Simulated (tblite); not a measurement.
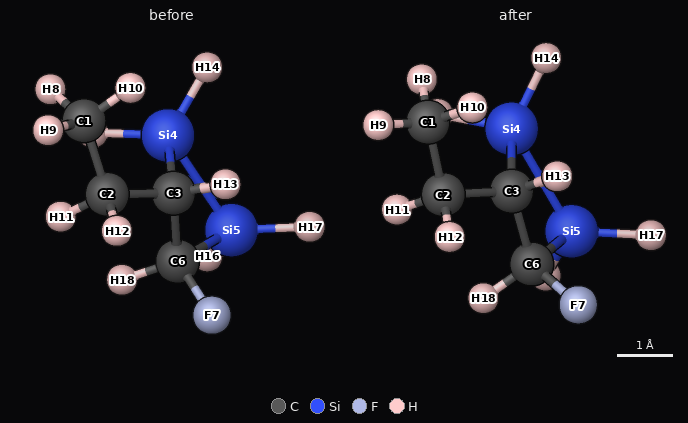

The structure of C4H11FSi2 before (left) and after (right) a relaxation, at one scale.

A ball-and-stick model, seen from a free direction.

The calculation used GFN2-xTB geometry optimisation, gas phase (tblite). 

What changed between the two?

Answer. Over 82 geometry steps the energy falls by 83.9 kJ/mol. The largest moves after the best rigid fit, 0.54 Å, are those of H atoms. By element the largest moves are H 0.54 Å, F 0.49 Å, C 0.22 Å, Si 0.16 Å. Near-neighbour distances that change, for instance: Si–Si 2.233 → 2.330 Å, C–Si 1.851 → 1.945 Å, C–Si 1.876 → 1.933 Å, C–C 1.473 → 1.523 Å. Bond angles that change, for instance: Si–Si–H 113.9° → 124.2°, H–Si–H 117.7° → 107.6°, Si–Si–H 115.0° → 124.7°. Among other motions, torsion angles change about C–C by about 20°.

Time and hardware: the GFN2-xTB geometry optimisation behind this (18 atoms in its input) took 1.1 s of wall time on one thread of Arm Neoverse N1, with a peak memory of 0.18 GiB. The host was shared with other jobs.
